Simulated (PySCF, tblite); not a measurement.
# C₃H₈BBrO: geometry, infrared bands and NMR shifts

What infrared bands and NMR shifts should C₃H₈BBrO (`BOCCCBr`) show?

Programs: tblite 0.8.0 and PySCF 2.14.0, with density-fitted response routines of our own. Each step states its level of theory. These are calculated values for one molecule in the gas phase, unless marked as measured. Atoms are numbered from 0 throughout.

## Step 1: The starting structure

14 atoms, charge 0, multiplicity 1; geometry from: force field or distance geometry start.

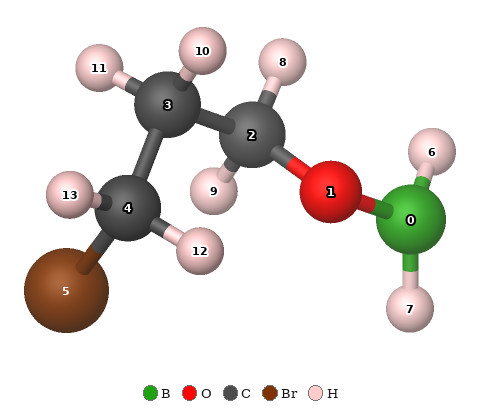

As it starts; boron green, oxygen red, carbon dark grey, bromine brown, hydrogen pink, atoms numbered; sticks join atoms by distance.

## Step 2: Geometry optimisation with GFN2-xTB

Job settings and geometry (Å):

```
{"job": {"kind": "relax", "xc": "GFN2-xTB", "basis": "xTB"}, "charge": 0, "multiplicity": 1}
B      2.249800    -0.905000    -0.369000
O      0.873000    -0.887700     0.162900
C      0.516100     0.447000     0.246500
C     -0.909700     0.506200     0.796400
C     -1.768800    -0.284400    -0.160200
Br    -1.640400     0.592500    -1.894200
H      2.986800    -0.087500     0.064300
H      2.356200    -1.211700    -1.499000
H      1.186900     1.038500     0.890200
H      0.476300     0.834100    -0.801000
H     -0.940400     0.086200     1.831300
H     -1.276100     1.533100     0.763200
H     -1.299600    -1.300900    -0.237900
H     -2.810800    -0.360900     0.184300
```

Started as:

```bash
$ OMP_NUM_THREADS=1 python probes_run.py task.json out
```

The driver reads the jobs from task.json and runs them one after another.

Log:

```text
step      E/eV     max force
  0    -540.87916    3.476
  1    -541.15671    1.483
  2    -541.27142    1.667
  3    -541.33954    0.992
  4    -541.48078    0.659
  5    -541.53119    0.738
  6    -541.62462    1.084
  7    -541.70817    1.080
  8    -541.82595    0.956
  9    -541.91365    0.868
 10    -542.00508    0.657
 11    -542.05907    0.519
 12    -542.10071    0.588
 13    -542.14692    0.536
 14    -542.17596    0.326
 15    -542.18782    0.267
 16    -542.19489    0.212
 17    -542.19989    0.279
 18    -542.20501    0.215
 19    -542.21104    0.152
 20    -542.21442    0.169
 21    -542.21829    0.182
 22    -542.22117    0.174
 23    -542.22331    0.108
 24    -542.22482    0.105
 25    -542.22642    0.127
 26    -542.22845    0.162
 27    -542.23082    0.158
 28    -542.23312    0.170
 29    -542.23532    0.155
 30    -542.23787    0.125
 31    -542.24087    0.169
 32    -542.24361    0.145
 33    -542.24562    0.124
 34    -542.24713    0.110
 35    -542.24830    0.103
 36    -542.24933    0.094
 37    -542.25027    0.082
 38    -542.25110    0.084
 39    -542.25181    0.072
 40    -542.25250    0.076
 41    -542.25338    0.080
 42    -542.25473    0.113
 43    -542.25659    0.115
 44    -542.25850    0.111
 45    -542.26000    0.115
 46    -542.26133    0.120
 47    -542.26279    0.105
 48    -542.26430    0.084
 49    -542.26576    0.103
 50    -542.26703    0.086
 51    -542.26811    0.077
 52    -542.26906    0.090
 53    -542.27000    0.092
 54    -542.27113    0.099
 55    -542.27285    0.108
 56    -542.27479    0.117
 57    -542.27648    0.112
 58    -542.27803    0.098
 59    -542.27908    0.053
 60    -542.27966    0.057
 61    -542.27999    0.044
 62    -542.28024    0.041
 63    -542.28044    0.027
 64    -542.28058    0.029
 65    -542.28071    0.033
 66    -542.28085    0.031
 67    -542.28098    0.025
 68    -542.28108    0.024
 69    -542.28118    0.028
 70    -542.28135    0.033
 71    -542.28161    0.039
 72    -542.28195    0.039
 73    -542.28230    0.044
 74    -542.28259    0.043
 75    -542.28289    0.052
 76    -542.28324    0.057
 77    -542.28363    0.056
 78    -542.28404    0.050
 79    -542.28450    0.057
 80    -542.28507    0.057
 81    -542.28576    0.059
 82    -542.28644    0.074
 83    -542.28708    0.079
 84    -542.28770    0.065
 85    -542.28822    0.056
 86    -542.28854    0.074
 87    -542.28872    0.038
 88    -542.28892    0.026
 89    -542.28914    0.024
 90    -542.28927    0.021
 91    -542.28942    0.023
 92    -542.28952    0.029
 93    -542.28963    0.035
 94    -542.28981    0.038
 95    -542.29013    0.041
 96    -542.29048    0.051
 97    -542.29087    0.068
 98    -542.29135    0.077
 99    -542.29220    0.083
100    -542.29351    0.121
101    -542.29516    0.138
102    -542.29533    0.244
103    -542.29747    0.057
104    -542.29801    0.038
105    -542.29832    0.080
106    -542.29858    0.051
107    -542.29897    0.050
108    -542.29946    0.029
109    -542.29968    0.038
110    -542.29976    0.017
111    -542.29981    0.015
112    -542.29987    0.017
113    -542.29992    0.014
114    -542.29995    0.009
```

Step by step: (not every step is listed)

```
step  energy from step 0 (eV)  largest force (eV/Å)
   0                   0.0000                3.4758
   1                  -0.2776                1.4835
   2                  -0.3923                1.6671
   3                  -0.4604                0.9919
   4                  -0.6016                0.6586
   5                  -0.6520                0.7385
   6                  -0.7455                1.0836
   7                  -0.8290                1.0800
   8                  -0.9468                0.9557
  18                  -1.3259                0.2149
  28                  -1.3540                0.1696
  38                  -1.3719                0.0841
  48                  -1.3851                0.0839
  58                  -1.3989                0.0982
  68                  -1.4019                0.0244
  78                  -1.4049                0.0505
  88                  -1.4098                0.0265
  98                  -1.4122                0.0772
 108                  -1.4203                0.0294
 109                  -1.4205                0.0385
 110                  -1.4206                0.0168
 111                  -1.4207                0.0149
 112                  -1.4207                0.0166
 113                  -1.4208                0.0143
 114                  -1.4208                0.0087
```

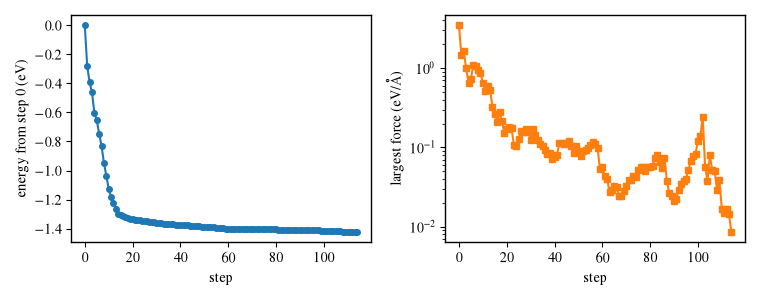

Energy and largest force along the relaxation.

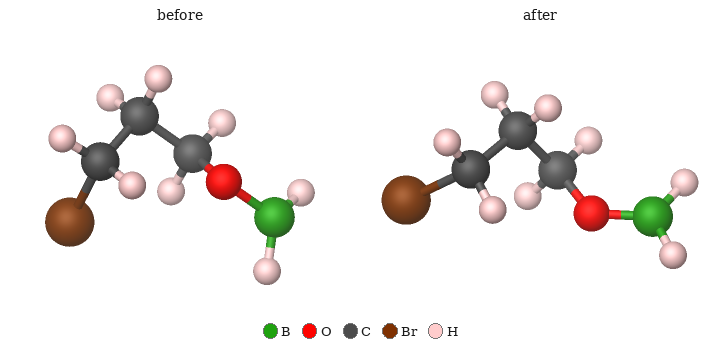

The geometry before (left) and after (right).

Distances of close pairs at the start and the end, largest changes first:

```
  bond  before (Å)  after (Å)  change (Å)
 B0–O1       1.476      1.321      -0.155
C4–H12       1.122      1.089      -0.033
 O1–C2       1.384      1.408      +0.024
C3–H10       1.117      1.094      -0.024
 C2–H9       1.117      1.097      -0.020
C4–H13       1.100      1.089      -0.011
 C3–C4       1.509      1.518      +0.009
 B0–H7       1.176      1.171      -0.005
```

The next job starts from the end point, and lists it.

## Step 3: Harmonic vibrations with GFN2-xTB

Job settings and geometry (Å):

```
{"job": {"kind": "ir", "xc": "GFN2-xTB", "basis": "xTB"}, "charge": 0, "multiplicity": 1}
B      2.285374    -0.934139    -0.164994
O      1.086883    -0.502467    -0.516322
C      0.503809     0.702903    -0.079582
C     -0.788238     0.407594     0.685451
C     -1.821686    -0.271701    -0.194975
Br    -2.527194     0.955628    -1.538751
H      2.990371    -0.319686     0.557743
H      2.599064    -1.967859    -0.616850
H      1.196928     1.261558     0.561755
H      0.279735     1.306480    -0.967785
H     -0.557881    -0.262842     1.518421
H     -1.185971     1.339652     1.091841
H     -1.380233    -1.105410    -0.739357
H     -2.681640    -0.610182     0.381238
```

Log:

```text
mode    cm-1     km/mol
  1      45.8      2.40
  2      57.6      1.04
  3     126.4      4.75
  4     199.4      5.92
  5     331.1      2.62
  6     361.6      3.50
  7     440.4      4.99
  8     523.5      5.92
  9     569.5     19.34
 10     797.3     10.02
 11     886.4     54.72
 12     888.0     64.46
 13     909.8     16.41
 14     973.3     35.60
 15    1023.1     18.87
 16    1058.0     15.84
 17    1100.9      2.82
 18    1134.0      3.65
 19    1174.3     13.10
 20    1192.6      7.18
 21    1245.7     20.71
 22    1263.1     44.61
 23    1328.2     50.29
 24    1333.7     18.15
 25    1364.0    213.66
 26    1426.8      6.07
 27    1458.1      7.27
 28    1467.9      4.33
 29    2527.0    186.72
 30    2640.7    155.03
 31    2905.8     42.73
 32    2923.3     25.32
 33    2967.9     24.87
 34    2988.5     13.39
 35    3001.2     10.49
 36    3008.0      7.09
```

The strongest bands and the atoms that carry them (share of the mass-weighted mode):

```
cm⁻¹  km/mol                                  atoms
 886    54.7              H7 26 %, H6 21 %, B0 19 %
 888    64.5     H7 28 %, H6 20 %, B0 18 %, C2 12 %
1263    44.6  H12 39 %, H13 19 %, C4 13 %, H10 12 %
1328    50.3              H8 43 %, C2 19 %, H9 18 %
1364   213.7              B0 39 %, O1 34 %, H9 14 %
2527   186.7                                H6 92 %
2641   155.0                                H7 91 %
2906    42.7                       H8 80 %, H9 12 %
```

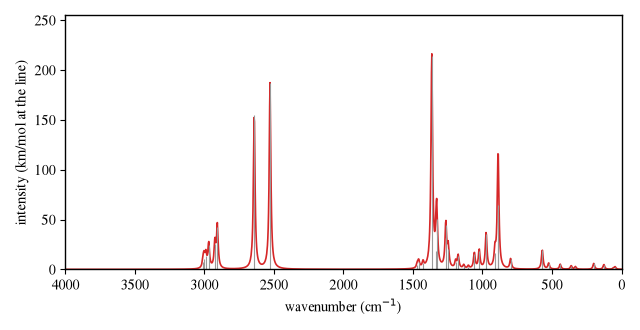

The infrared spectrum from these modes, unscaled. Lines are broadened to a width of 14 cm⁻¹ (Lorentzian).

## Step 4: Shielding tensors: PBE0/pcSseg-1

Settings changed since step 3:

```diff
@@ -1,2 +1,2 @@
-{"job": {"kind": "ir", "xc": "GFN2-xTB", "basis": "xTB"}, "charge": 0, "multiplicity": 1}
+{"job": {"kind": "nmr", "xc": "PBE0", "basis": "pcSseg-1"}, "charge": 0, "multiplicity": 1}
 B      2.285374    -0.934139    -0.164994
```

Level: GIAO PBE0/pcSseg-1 NMR shielding, non-relativistic, gas phase.

Log:

```text
coarse grid: 53008 points
cycle   1  E = -2792.4644289655  dE = -6.776e-01  |g| = 8.570e-01  |ddm| = 3.178e+00
cycle   2  E = -2792.3893367479  dE =  7.509e-02  |g| = 9.113e-01  |ddm| = 1.028e+00
cycle   3  E = -2792.5131405671  dE = -1.238e-01  |g| = 2.952e-01  |ddm| = 8.345e-01
cycle   4  E = -2792.5278919320  dE = -1.475e-02  |g| = 3.944e-02  |ddm| = 1.823e-01
cycle   5  E = -2792.5280673782  dE = -1.754e-04  |g| = 1.140e-02  |ddm| = 2.941e-02
cycle   6  E = -2792.5280963436  dE = -2.897e-05  |g| = 2.527e-03  |ddm| = 9.787e-03
cycle   7  E = -2792.5280973689  dE = -1.025e-06  |g| = 8.635e-04  |ddm| = 2.372e-03
final grid: 112096 points
cycle   8  E = -2792.5281049440  dE =  1.508e-07  |g| = 1.272e-03  |ddm| = 2.325e-03
cycle   9  E = -2792.5281045130  dE =  4.310e-07  |g| = 1.866e-03  |ddm| = 2.791e-03
cycle  10  E = -2792.5281053039  dE = -7.909e-07  |g| = 7.157e-05  |ddm| = 1.613e-03
cycle  11  E = -2792.5281053048  dE = -9.077e-10  |g| = 7.434e-06  |ddm| = 6.602e-05
converged SCF energy = -2792.5281053048

GIAO shielding tensors (ppm)
atom      isotropic    diamagn.    paramagn.     s11        s22        s33       span
  0 B       55.203     194.793    -139.590     24.199     43.256     98.152     73.953
  1 O      107.031     395.967    -288.937   -108.607     71.371    358.328    466.935
  2 C      112.974     244.074    -131.100     78.842     96.767    163.312     84.469
  3 C      145.049     247.443    -102.394    138.668    140.803    155.675     17.007
  4 C      144.539     244.940    -100.401    108.547    145.764    179.306     70.759
  5 Br    2375.936    3121.922    -745.987   1838.957   2249.915   3038.935   1199.978
  6 H       26.496      30.387      -3.891     24.736     26.501     28.253      3.517
  7 H       26.797      30.329      -3.533     25.783     26.019     28.589      2.806
  8 H       27.533      30.162      -2.629     23.715     27.223     31.661      7.946
  9 H       26.534      28.671      -2.137     22.272     27.878     29.452      7.180
 10 H       29.718      30.655      -0.937     25.061     27.774     36.320     11.258
 11 H       29.881      29.741       0.139     24.921     29.454     35.268     10.347
 12 H       27.477      28.462      -0.985     21.638     26.243     34.550     12.911
 13 H       27.971      27.878       0.093     20.407     27.250     36.256     15.849
```

It took 42 s on 1 thread of Arm Neoverse N1, shared host; peak memory 0.82 GiB.

The references, computed at this level on geometries of the same kind, shield at (ppm): 1H TMS 31.72, 13C TMS 186.9, 17O H2O 336.1, 11B BF3·OEt2 100.1, 79Br HBr 2622. Their shielding less the atom's gives the shift. The references are single molecules in the gas phase, so shifts against H2O, NH3, PH3, H3PO4 or CFCl3 are not on the usual liquid scales and can be off by tens of ppm. Atoms listed in one row are averaged.

```
   atoms                          environment  σ (ppm)  δ (ppm)  δ scaled to CDCl3
      C2                  sp3 CH2 bonded to O    113.0     74.0               70.3
      C4                 sp3 CH2 bonded to Br    144.5     42.4               24.6
      C3                              sp3 CH2    145.0     41.9               39.0
  H6, H7      hydrogen on a boron bonded to O    26.65     5.07                  –
  H8, H9   hydrogen on an sp3 CH2 bonded to O    27.03     4.68               4.52
H12, H13  hydrogen on an sp3 CH2 bonded to Br    27.72     3.99               3.87
H10, H11               hydrogen on an sp3 CH2    29.80     1.92               1.91
      B0               boron bonded to O, 2 H     55.2     44.9                  –
      O1                oxygen bonded to C, B    107.0    229.0                  –
     Br5                  bromine bonded to C     2376      246                  –
```

The scaled column applies a straight-line fit of computed shieldings to shifts measured in CDCl3, with any fitted terms for Cl, Br or S neighbours (root-mean-square error 0.16 ppm for H, 1.9 ppm for C).

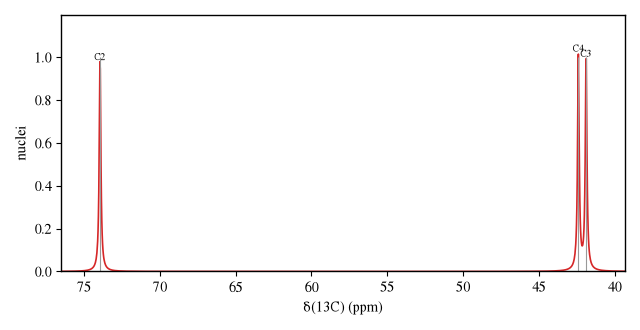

13C lines at the computed shifts, without couplings. Lines are broadened to a width of 0.13 ppm (Lorentzian).

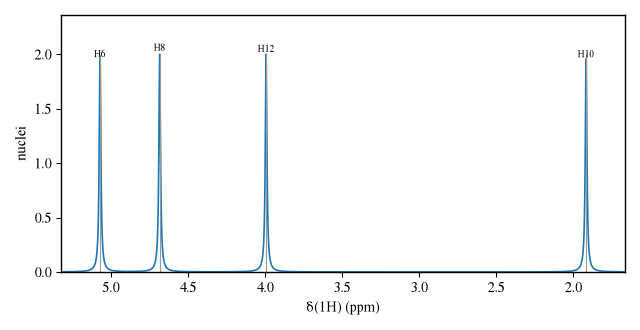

1H lines at the computed shifts, without couplings. Lines are broadened to a width of 0.01 ppm (Lorentzian).

The run also stored atomic charges by several schemes (e):

```
atoms  Mulliken    IAO  Hirshfeld  ESP fit
   B0      0.27   0.13       0.16     0.45
   O1     -0.47  -0.35      -0.14    -0.32
   C2      0.07  -0.05       0.01     0.07
   C3     -0.24  -0.26      -0.08    -0.13
   C4     -0.20  -0.29      -0.04    -0.40
  Br5     -0.19  -0.08      -0.05    -0.11
```

ESP fit charges:

B0 0.45; O1 -0.32; C2 0.07; C3 -0.13; C4 -0.40; Br5 -0.11; H6 -0.16; H7 -0.16; H8 0.05; H9 0.08; H10 0.13; H11 0.09; H12 0.19; H13 0.21

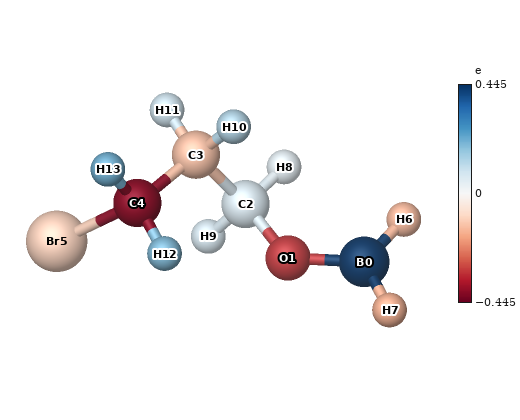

ESP fit charges, as colours on the atoms.

Mayer bond orders: B0–O1 1.29, O1–C2 0.85, C2–C3 1.03, C3–C4 1.02, C4–Br5 0.99.

The fields below are evaluated on a grid from the run's orbitals.

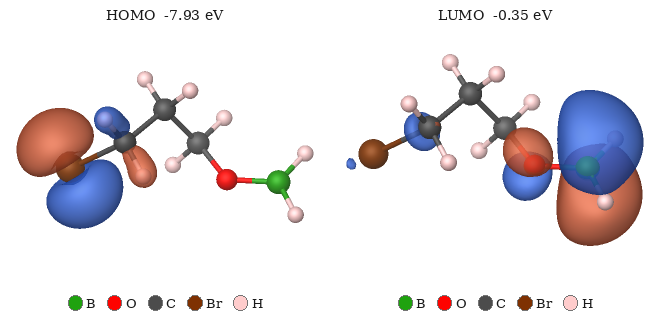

PBE0/pcSseg-1 orbitals near the gap, drawn at the value that encloses 70 % of each; the two colours are the two signs.

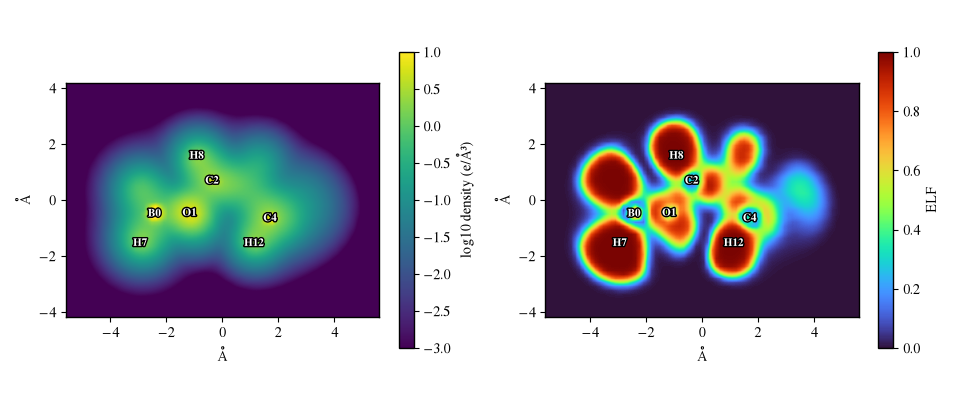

Density (left) and ELF (right) in a plane through or near 7 of the atoms.

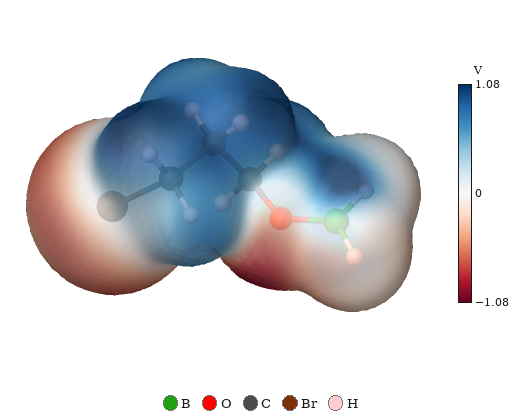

Electrostatic potential on the surface of density 0.002 e/bohr³; red is low, blue high. It runs from -0.89 V near O1 to 1.08 V near B0.

## Step 5: Outcome

```
                                                              quantity                       value
                             strongest single infrared mode (GFN2-xTB)       1364 cm⁻¹, 214 km/mol
                                          zero-point energy (GFN2-xTB)               68.1 kcal/mol
                                13C shifts against TMS (PBE0/pcSseg-1)        74.0, 42.4, 41.9 ppm
1H shifts against TMS (PBE0/pcSseg-1, means over atoms taken as alike)  5.07, 4.68, 3.99, 1.92 ppm
                           11B shifts against BF3·OEt2 (PBE0/pcSseg-1)                    44.9 ppm
                                17O shifts against H2O (PBE0/pcSseg-1)                   229.0 ppm
                               79Br shifts against HBr (PBE0/pcSseg-1)                     246 ppm
                                 surface potential, least and greatest          -0.89 V and 1.08 V
```

What this shows: The optimisation took 114 steps and gained 1.421 eV; among the close pairs (by a distance rule), B0–O1 changed most, from 1.476 to 1.321 Å. No mode is imaginary among the 36: a minimum at this level. The strongest single mode, at 1364 cm⁻¹, moves mainly B0 and O1. GFN2-xTB is a fitted tight-binding method: band positions and strengths are rough. Its intensities can rank the bands wrongly. C4 stands next to heavy halogen, whose spin-orbit shielding this run leaves out, so the computed shift lies too far downfield, most of all for carbon beside Br or I. At PBE0/pcSseg-1: Shielding is most anisotropic at Br5 (span 1200 ppm, paramagnetic term -746 ppm). By nearest atom (PBE0/pcSseg-1), the HOMO sits on Br5 84 % and the LUMO on B0 43 %; H6, H7 about 16 % each. Spin-orbit coupling is left out, which matters for shieldings and couplings at and beside the heavy atoms.
